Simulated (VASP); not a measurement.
**Initial- and final-state core-level shifts of Zr3Ta7**

Aim: how the core levels of Zr3Ta7 differ from atom to atom, with and without the screening of the hole.

Calculated with VASP 6.6.1; PBE; plane waves and PAW (Zr_sv, Ta_pv), in the first sound run; inputs show where later runs differ.

### Step 1. Starting point

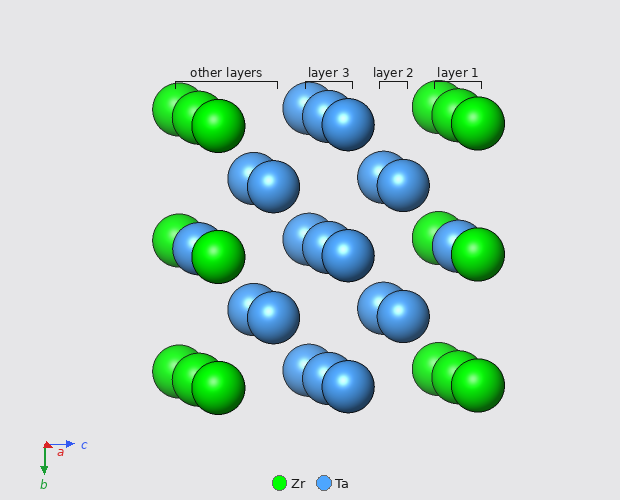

The cell as given, from the side, with the c axis across the page (zirconium green, tantalum blue). Some periodic images of atoms are drawn too.

The cell holds 20 atoms: 6 Zr and 14 Ta. Cell: a = 6.620 Å, b = 6.620 Å, c = 20.620 Å, α = 90.0°, β = 90.0°, γ = 90.0°. It derives from Ta. Zr replaces host atoms (three quarters in the top layer, both faces). Regions: layer 1, 4 atoms (1 Ta and 3 Zr); layer 2, 4 atoms (4 Ta); layer 3, 4 atoms (4 Ta); other layers, 8 atoms (5 Ta and 3 Zr). Vacuum lies along c.

### Step 2. Relaxation

The free atoms are relaxed first inside the given cell, which is kept (ISIF = 0), since local probes depend on the positions.

File INCAR:

```
SYSTEM = Zr3Ta7
PREC = Normal
ENCUT = 330
EDIFF = 1E-05
NELM = 100
ISMEAR = 0
SIGMA = 0.1
LREAL = Auto
ALGO = Fast
GGA = PE
NBANDS = 140
LWAVE = .FALSE.
LCHARG = .FALSE.
NCORE = 8
IBRION = 2
NSW = 50
ISIF = 0
EDIFFG = -0.05
```

File POSCAR:

```
Zr3Ta7
1.0
    6.6200000000      0.0000000000      0.0000000000
    0.0000000000      6.6200000000      0.0000000000
    0.0000000000      0.0000000000     20.6200000000
Zr Ta
6 14
Selective dynamics
Direct
    0.0000000000      0.0000000000      0.6605237630  T T T
    0.5000000000      0.0000000000      0.6605237630  T T T
    0.0000000000      0.5000000000      0.6605237630  T T T
    0.0000000000      0.0000000000      0.3394762370  T T T
    0.5000000000      0.0000000000      0.3394762370  T T T
    0.0000000000      0.5000000000      0.3394762370  T T T
    0.5000000000      0.5000000000      0.6605237630  T T T
    0.2500000000      0.2500000000      0.5802618820  T T T
    0.7500000000      0.2500000000      0.5802618820  T T T
    0.2500000000      0.7500000000      0.5802618820  T T T
    0.7500000000      0.7500000000      0.5802618820  T T T
    0.0000000000      0.0000000000      0.5000000000  F F F
    0.5000000000      0.0000000000      0.5000000000  F F F
    0.0000000000      0.5000000000      0.5000000000  F F F
    0.5000000000      0.5000000000      0.5000000000  F F F
    0.2500000000      0.2500000000      0.4197381180  T T T
    0.7500000000      0.2500000000      0.4197381180  T T T
    0.2500000000      0.7500000000      0.4197381180  T T T
    0.7500000000      0.7500000000      0.4197381180  T T T
    0.5000000000      0.5000000000      0.3394762370  T T T
```

File KPOINTS:

```
Automatic mesh
0
Gamma
3 3 1
0 0 0
```

PAW data sets: Zr_sv and Ta_pv (PBE family, release 64).

Started as:

```console
mpirun -np 8 vasp_std
```

What it wrote:

```text
[banner, memory and clock lines left out]
running    8 mpi-ranks, on    1 nodes
 distrk:  each k-point on    8 cores,    1 groups
 distr:  one band on    8 cores,    1 groups

 POSCAR found type information on POSCAR ZrTa
 POSCAR found :  2 types and      20 ions
|                                                                             |
|           W    W    AA    RRRRR   N    N  II  N    N   GGGG   !!!           |
|           W    W   A  A   R    R  NN   N  II  NN   N  G    G  !!!           |
|           W    W  A    A  R    R  N N  N  II  N N  N  G       !!!           |
|           W WW W  AAAAAA  RRRRR   N  N N  II  N  N N  G  GGG   !            |
|           WW  WW  A    A  R   R   N   NN  II  N   NN  G    G                |
|           W    W  A    A  R    R  N    N  II  N    N   GGGG   !!!           |
|                                                                             |
|     For optimal performance we recommend to set                             |
|       NCORE = 2 up to number-of-cores-per-socket                            |
|     NCORE specifies how many cores store one orbital (NPAR=cpu/NCORE).      |
|     This setting can greatly improve the performance of VASP for DFT.       |
|     The default, NCORE=1 might be grossly inefficient on modern             |
|     multi-core architectures or massively parallel machines. Do your        |
|     Unfortunately you need to use the default for GW and RPA                |
|     calculations (for HF NCORE is supported but not extensively tested      |
|     yet).                                                                   |
|                                                                             |

 LDA part: xc-table for (Slater+PW92), standard interpolation
 POSCAR, INCAR and KPOINTS ok, starting setup
 FFT: planning ... GRIDC
 FFT: planning ... GRID_SOFT
 FFT: planning ... GRID
 WAVECAR not read
 entering main loop
       N       E                     dE             d eps       ncg     rms          rms(c)
DAV:   1     0.172411183204E+04    0.17241E+04   -0.10436E+05  1056   0.106E+03
DAV:   2    -0.937808499764E+02   -0.18179E+04   -0.17637E+04   948   0.357E+02
DAV:   3    -0.215734703093E+03   -0.12195E+03   -0.11768E+03  1168   0.729E+01
DAV:   4    -0.229434831991E+03   -0.13700E+02   -0.13568E+02  1552   0.186E+01
DAV:   5    -0.230988755431E+03   -0.15539E+01   -0.15528E+01  1216   0.462E+00    0.571E+01
RMM:   6    -0.223535001541E+03    0.74538E+01   -0.15977E+02  1061   0.163E+01    0.268E+01
RMM:   7    -0.224591486303E+03   -0.10565E+01   -0.83284E+01   987   0.146E+01    0.201E+01
RMM:   8    -0.207131308008E+03    0.17460E+02   -0.13619E+01   914   0.721E+00    0.574E+00
RMM:   9    -0.206840568808E+03    0.29074E+00   -0.97364E+00  1131   0.375E+00    0.222E+00
RMM:  10    -0.206983822858E+03   -0.14325E+00   -0.24628E+00  1179   0.190E+00    0.167E+00
RMM:  11    -0.206999745849E+03   -0.15923E-01   -0.48471E-01  1119   0.113E+00    0.859E-01
RMM:  12    -0.207015215267E+03   -0.15469E-01   -0.28034E-01  1188   0.678E-01    0.513E-01
RMM:  13    -0.207024842022E+03   -0.96268E-02   -0.10835E-01  1174   0.438E-01    0.311E-01
RMM:  14    -0.207027133218E+03   -0.22912E-02   -0.44910E-02  1248   0.291E-01    0.151E-01
RMM:  15    -0.207029512831E+03   -0.23796E-02   -0.19952E-02  1300   0.197E-01    0.130E-01
RMM:  16    -0.207029571505E+03   -0.58674E-04   -0.88081E-03  1218   0.142E-01    0.560E-02
RMM:  17    -0.207030166422E+03   -0.59492E-03   -0.58132E-03  1374   0.971E-02    0.370E-02
RMM:  18    -0.207030291889E+03   -0.12547E-03   -0.24269E-03  1303   0.713E-02    0.183E-02
RMM:  19    -0.207030503014E+03   -0.21112E-03   -0.14082E-03  1212   0.543E-02    0.118E-02
RMM:  20    -0.207030716182E+03   -0.21317E-03   -0.79943E-04  1155   0.430E-02    0.970E-03
RMM:  21    -0.207030903117E+03   -0.18693E-03   -0.49356E-04  1123   0.362E-02    0.592E-03
RMM:  22    -0.207031192033E+03   -0.28892E-03   -0.31195E-04  1029   0.304E-02    0.552E-03
RMM:  23    -0.207031272222E+03   -0.80189E-04   -0.19229E-04   929   0.258E-02    0.360E-03
RMM:  24    -0.207031310989E+03   -0.38766E-04   -0.12686E-04   878   0.225E-02    0.387E-03
RMM:  25    -0.207031331544E+03   -0.20556E-04   -0.81261E-05   801   0.199E-02    0.427E-03
RMM:  26    -0.207031338736E+03   -0.71917E-05   -0.57644E-05   751   0.181E-02
   1 F= -.20703134E+03 E0= -.20698524E+03  d E =-.207031E+03
 curvature:   0.00 expect dE= 0.000E+00 dE for cont linesearch  0.000E+00
 trial: gam= 0.00000 g(F)=  0.450E+00 g(S)=  0.000E+00 ort = 0.000E+00 (trialstep = 0.100E+01)
 search vector abs. value=  0.450E+00
 bond charge predicted
       N       E                     dE             d eps       ncg     rms          rms(c)
DAV:   1    -0.206790424803E+03    0.24091E+00   -0.98318E+01   912   0.318E+01    0.227E+00
RMM:   2    -0.207257953153E+03   -0.46753E+00   -0.53434E+00   926   0.734E+00    0.120E+00
RMM:   3    -0.207339482714E+03   -0.81530E-01   -0.88802E-01  1041   0.257E+00    0.102E+00
RMM:   4    -0.207344806624E+03   -0.53239E-02   -0.22388E-01  1149   0.116E+00    0.594E-01
RMM:   5    -0.207348257999E+03   -0.34514E-02   -0.60987E-02  1159   0.597E-01    0.283E-01
RMM:   6    -0.207347509352E+03    0.74865E-03   -0.19749E-02  1221   0.306E-01    0.160E-01
RMM:   7    -0.207347569396E+03   -0.60043E-04   -0.69754E-03  1293   0.178E-01    0.122E-01
RMM:   8    -0.207347731611E+03   -0.16222E-03   -0.24500E-03  1332   0.104E-01    0.439E-02
RMM:   9    -0.207347786031E+03   -0.54420E-04   -0.96186E-04  1305   0.709E-02    0.138E-02
RMM:  10    -0.207347837916E+03   -0.51885E-04   -0.50543E-04  1228   0.533E-02    0.105E-02
RMM:  11    -0.207347867014E+03   -0.29097E-04   -0.24969E-04  1066   0.418E-02    0.632E-03
RMM:  12    -0.207347885607E+03   -0.18594E-04   -0.15207E-04   968   0.358E-02    0.350E-03
RMM:  13    -0.207347898822E+03   -0.13215E-04   -0.10329E-04   867   0.321E-02    0.200E-03
RMM:  14    -0.207347908955E+03   -0.10133E-04   -0.83400E-05   841   0.298E-02    0.945E-04
RMM:  15    -0.207347916676E+03   -0.77214E-05   -0.69062E-05   783   0.277E-02
   2 F= -.20734792E+03 E0= -.20729936E+03  d E =-.316578E+00
[...]
WARNING in EDDRMM: call to ZHEGV failed, returncode =   8  4    109
[... from here on, the cycles between the ionic steps are left out ...]
   3 F= -.20740613E+03 E0= -.20735165E+03  d E =-.374792E+00
[...]
WARNING in EDDRMM: call to ZHEGV failed, returncode =   6  3    103
   4 F= -.20746873E+03 E0= -.20741198E+03  d E =-.626031E-01
   5 F= -.20749872E+03 E0= -.20743839E+03  d E =-.925857E-01
   6 F= -.20749894E+03 E0= -.20743824E+03  d E =-.928107E-01
[...]
WARNING in EDDRMM: call to ZHEGV failed, returncode =   6  3    105
   7 F= -.20751128E+03 E0= -.20745270E+03  d E =-.123339E-01
   8 F= -.20751527E+03 E0= -.20745908E+03  d E =-.163301E-01
   9 F= -.20751556E+03 E0= -.20745902E+03  d E =-.166176E-01
 curvature:  -2.01 expect dE=-0.204E-02 dE for cont linesearch -0.142E-05
 trial: gam= 0.08941 g(F)=  0.102E-02 g(S)=  0.000E+00 ort =-0.103E-03 (trialstep = 0.174E+01)
 search vector abs. value=  0.112E-02
 bond charge predicted
       N       E                     dE             d eps       ncg     rms          rms(c)
DAV:   1    -0.207512671072E+03    0.28884E-02   -0.70089E-01   864   0.261E+00    0.210E-01
RMM:   2    -0.207515718496E+03   -0.30474E-02   -0.36975E-02   918   0.608E-01    0.103E-01
RMM:   3    -0.207516344488E+03   -0.62599E-03   -0.66854E-03  1013   0.220E-01    0.882E-02
RMM:   4    -0.207516377016E+03   -0.32528E-04   -0.13854E-03  1097   0.913E-02    0.512E-02
RMM:   5    -0.207516404847E+03   -0.27831E-04   -0.46747E-04  1061   0.490E-02    0.275E-02
RMM:   6    -0.207516398522E+03    0.63243E-05   -0.12415E-04   947   0.240E-02    0.168E-02
RMM:   7    -0.207516397749E+03    0.77372E-06   -0.47616E-05   803   0.138E-02
  10 F= -.20751640E+03 E0= -.20746048E+03  d E =-.838663E-03
 trial-energy change:   -0.000839  1 .order   -0.000847   -0.001755    0.000061
 step:   1.6846(harm=  1.6846)  dis= 0.00664  next Energy=  -207.516407 (dE=-0.848E-03)
 reached required accuracy - stopping structural energy minimisation
```

Wall time 3.9 min (8 MPI ranks of AMD EPYC 7R43, shared host); peak memory 0.92 GiB.

Lines that name or quote the potential files are left out of all logs, and their timing lines are given in words.

Parts of OUTCAR (step 2):

```text
ion  position               nearest neighbor table
   1  0.000  0.000  0.661-   8 2.87   9 2.87  10 2.87  11 2.87  12 3.31   3 3.31   2 3.31   3 3.31
                             2 3.31
   2  0.500  0.000  0.661-   8 2.87   9 2.87  10 2.87  11 2.87  13 3.31   7 3.31   1 3.31   7 3.31
                             1 3.31
   3  0.000  0.500  0.661-   8 2.87   9 2.87  10 2.87  11 2.87  14 3.31   7 3.31   1 3.31   1 3.31
                             7 3.31
   4  0.000  0.000  0.339-  16 2.87  17 2.87  18 2.87  19 2.87  12 3.31   6 3.31   5 3.31   6 3.31
                             5 3.31
   5  0.500  0.000  0.339-  16 2.87  17 2.87  18 2.87  19 2.87  13 3.31   4 3.31  20 3.31  20 3.31
                             4 3.31
   6  0.000  0.500  0.339-  16 2.87  17 2.87  18 2.87  19 2.87  14 3.31   4 3.31  20 3.31   4 3.31
                            20 3.31
   7  0.500  0.500  0.661-   8 2.87   9 2.87  10 2.87  11 2.87  15 3.31   3 3.31   2 3.31   2 3.31
                             3 3.31
   8  0.250  0.250  0.580-   1 2.87   2 2.87   3 2.87   7 2.87  12 2.87  13 2.87  14 2.87  15 2.87
                             9 3.31  10 3.31  10 3.31   9 3.31  16 3.31
   9  0.750  0.250  0.580-   1 2.87   2 2.87   3 2.87   7 2.87  12 2.87  13 2.87  14 2.87  15 2.87
                             8 3.31  11 3.31  11 3.31   8 3.31  17 3.31
  10  0.250  0.750  0.580-   1 2.87   2 2.87   3 2.87   7 2.87  12 2.87  13 2.87  14 2.87  15 2.87
                             8 3.31  11 3.31   8 3.31  11 3.31  18 3.31
  11  0.750  0.750  0.580-   1 2.87   2 2.87   3 2.87   7 2.87  12 2.87  13 2.87  14 2.87  15 2.87
                             9 3.31  10 3.31   9 3.31  10 3.31  19 3.31
  12  0.000  0.000  0.500-   8 2.87   9 2.87  10 2.87  11 2.87  16 2.87  17 2.87  18 2.87  19 2.87
                             1 3.31   4 3.31  13 3.31  14 3.31  14 3.31  13 3.31
  13  0.500  0.000  0.500-   8 2.87   9 2.87  10 2.87  11 2.87  16 2.87  17 2.87  18 2.87  19 2.87
                             2 3.31   5 3.31  12 3.31  15 3.31  15 3.31  12 3.31
  14  0.000  0.500  0.500-   8 2.87   9 2.87  10 2.87  11 2.87  16 2.87  17 2.87  18 2.87  19 2.87
                             3 3.31   6 3.31  12 3.31  15 3.31  12 3.31  15 3.31
  15  0.500  0.500  0.500-   8 2.87   9 2.87  10 2.87  11 2.87  16 2.87  17 2.87  18 2.87  19 2.87
                             7 3.31  20 3.31  14 3.31  13 3.31  13 3.31  14 3.31
  16  0.250  0.250  0.420-   4 2.87   5 2.87   6 2.87  20 2.87  13 2.87  14 2.87  15 2.87  12 2.87
                            18 3.31  17 3.31  18 3.31  17 3.31   8 3.31
  17  0.750  0.250  0.420-   4 2.87   5 2.87   6 2.87  20 2.87  13 2.87  14 2.87  15 2.87  12 2.87
                            19 3.31  16 3.31  19 3.31  16 3.31   9 3.31
  18  0.250  0.750  0.420-   4 2.87   5 2.87   6 2.87  20 2.87  13 2.87  14 2.87  15 2.87  12 2.87
                            19 3.31  16 3.31  16 3.31  19 3.31  10 3.31
  19  0.750  0.750  0.420-   4 2.87   5 2.87   6 2.87  20 2.87  13 2.87  14 2.87  15 2.87  12 2.87
                            18 3.31  17 3.31  17 3.31  18 3.31  11 3.31
  20  0.500  0.500  0.339-  16 2.87  17 2.87  18 2.87  19 2.87  15 3.31   6 3.31   5 3.31   5 3.31
                             6 3.31

  LATTYP: Found a simple tetragonal cell.
 ALAT       =     6.6200000000
 C/A-ratio  =     3.1148036254

 Subroutine GETGRP returns: Found 16 space group operations
 (whereof 16 operations were pure point group operations)

The static configuration has the point symmetry D_4h.

 Found      3 irreducible k-points:

   k-points           NKPTS =      3   k-points in BZ     NKDIM =      3   number of bands    NBANDS=    140

   dimension x,y,z NGX =    30 NGY =   30 NGZ =   96
   dimension x,y,z NGXF=    60 NGYF=   60 NGZF=  192

   ENCUT  =  330.0 eV  24.25 Ry    4.92 a.u.   9.81  9.81 30.54*2*pi/ulx,y,z

   NELECT =     226.0000    total number of electrons

 k-points in reciprocal lattice and weights: Automatic mesh
   0.00000000  0.00000000  0.00000000       0.111
   0.33333333  0.00000000  0.00000000       0.444
   0.33333333  0.33333333  0.00000000       0.444

 average (electrostatic) potential at core
       1 -82.5904       2 -82.6307       3 -82.6307       4 -82.5904       5 -82.6307
       6 -82.6307       7 -41.5570       8 -41.0223       9 -41.0223      10 -41.0223
      11 -41.0223      12 -40.9477      13 -40.9335      14 -40.9335      15 -41.0642
      16 -41.0223      17 -41.0223      18 -41.0223      19 -41.0223      20 -41.5570

 E-fermi :   1.0754

 k-point     1 :       0.0000    0.0000    0.0000
  band No.  band energies     occupation
    ...
    105       0.8757      1.99526
    106       0.8908      1.99097
    107       1.0333      1.44822
    108       1.0333      1.44822
    109       1.1129      0.59610
    110       1.1886      0.10942
    111       1.2391      0.02061
    112       1.2746      0.00486
    113       1.4258      0.00000
    114       1.4258      0.00000
    ...

 k-point     2 :       0.3333    0.0000    0.0000
  band No.  band energies     occupation
    ...
    106       0.7273      2.00000
    107       0.8068      1.99985
    108       0.9178      1.97419
    109       0.9387      1.94675
    110       0.9747      1.84572
    111       1.1250      0.48305
    112       1.1263      0.47180
    113       1.1611      0.22566
    114       1.2177      0.04423
    115       1.3863      0.00001
    ...

 k-point     3 :       0.3333    0.3333    0.0000
  band No.  band energies     occupation
    ...
    113       0.7539      1.99999
    114       0.9054      1.98380
    115       0.9266      1.96471
    116       0.9775      1.83364
    117       0.9796      1.82436
    118       1.5316      0.00000
    119       1.7177      0.00000
    120       1.7226      0.00000
    121       1.8450      0.00000
    122       1.9253      0.00000
    ...

  energy-cutoff  :      330.00
  volume of cell :      903.66
      direct lattice vectors                 reciprocal lattice vectors
     6.620000000  0.000000000  0.000000000     0.151057402  0.000000000  0.000000000
     0.000000000  6.620000000  0.000000000     0.000000000  0.151057402  0.000000000
     0.000000000  0.000000000 20.620000000     0.000000000  0.000000000  0.048496605

 POSITION                                       TOTAL-FORCE (eV/Angst)
 -----------------------------------------------------------------------------------
      0.00000      0.00000     13.76222         0.000000      0.000000      0.003765
      3.31000      0.00000     13.72293         0.000000      0.000000      0.012052
      0.00000      3.31000     13.72293         0.000000      0.000000      0.012052
      0.00000      0.00000      6.85778         0.000000      0.000000     -0.003765
      3.31000      0.00000      6.89707         0.000000      0.000000     -0.012052
      0.00000      3.31000      6.89707         0.000000      0.000000     -0.012052
      3.31000      3.31000     13.45167         0.000000      0.000000      0.019201
      1.64831      1.64831     11.98625         0.014884      0.014884      0.008128
      4.97169      1.64831     11.98625        -0.014884      0.014884      0.008128
      1.64831      4.97169     11.98625         0.014884     -0.014884      0.008128
      4.97169      4.97169     11.98625        -0.014884     -0.014884      0.008128
      0.00000      0.00000     10.31000         0.000000      0.000000     -0.000000
      3.31000      0.00000     10.31000         0.000000      0.000000     -0.000000
      0.00000      3.31000     10.31000         0.000000      0.000000     -0.000000
      3.31000      3.31000     10.31000         0.000000      0.000000     -0.000000
      1.64831      1.64831      8.63375         0.014884      0.014884     -0.008128
      4.97169      1.64831      8.63375        -0.014884      0.014884     -0.008128
      1.64831      4.97169      8.63375         0.014884     -0.014884     -0.008128
      4.97169      4.97169      8.63375        -0.014884     -0.014884     -0.008128
      3.31000      3.31000      7.16833         0.000000      0.000000     -0.019201
 -----------------------------------------------------------------------------------
    total drift:                               -0.000000      0.000000      0.000000

  FREE ENERGIE OF THE ION-ELECTRON SYSTEM (eV)
  ---------------------------------------------------
  free  energy   TOTEN  =      -207.5163977487 eV

  energy  without entropy=     -207.4045575992  energy(sigma->0) =     -207.46047767

 reached required accuracy - stopping structural energy minimisation
```

CONTCAR:

```
Zr3Ta7
   1.00000000000000
     6.6200000000000001    0.0000000000000000    0.0000000000000000
     0.0000000000000000    6.6200000000000001    0.0000000000000000
     0.0000000000000000    0.0000000000000000   20.6200000000000010
  Zr              Ta
     6    14
Selective dynamics
Direct
     0.0000000000000000    0.0000000000000000    0.6674210646231613   T   T   T
     0.5000000000000000    0.0000000000000000    0.6655156075629177   T   T   T
     0.0000000000000000    0.5000000000000000    0.6655156075629177   T   T   T
     0.0000000000000000    0.0000000000000000    0.3325789353768389   T   T   T
     0.5000000000000000    0.0000000000000000    0.3344843924370822   T   T   T
     0.0000000000000000    0.5000000000000000    0.3344843924370822   T   T   T
     0.5000000000000000    0.5000000000000000    0.6523600962561100   T   T   T
     0.2489894225688365    0.2489894225688365    0.5812926591450461   T   T   T
     0.7510105774311635    0.2489894225688365    0.5812926591450461   T   T   T
     0.2489894225688365    0.7510105774311635    0.5812926591450461   T   T   T
     0.7510105774311635    0.7510105774311635    0.5812926591450461   T   T   T
     0.0000000000000000    0.0000000000000000    0.5000000000000000   F   F   F
     0.5000000000000000    0.0000000000000000    0.5000000000000000   F   F   F
     0.0000000000000000    0.5000000000000000    0.5000000000000000   F   F   F
     0.5000000000000000    0.5000000000000000    0.5000000000000000   F   F   F
     0.2489894225688365    0.2489894225688365    0.4187073408549539   T   T   T
     0.7510105774311635    0.2489894225688365    0.4187073408549539   T   T   T
     0.2489894225688365    0.7510105774311635    0.4187073408549539   T   T   T
     0.7510105774311635    0.7510105774311635    0.4187073408549539   T   T   T
     0.5000000000000000    0.5000000000000000    0.3476399037438901   T   T   T
```

The run keeps the 16 symmetry operations of its start, so it cannot find a distortion of lower symmetry.

[end of part 1 of 4]

[Lines on the potential files, build, host, timing and source positions are cut from VASP's logs without a mark.]

[Logs are printed without paths, hosts, clocks, repeated set-up lines and the standing remarks that a program may print on its own settings, such as how far it seeks lower states.]

[Hosts, paths, dates, database ids (printed as entryN), source tags and the programs' standing remarks are cut or masked in the printed files.]
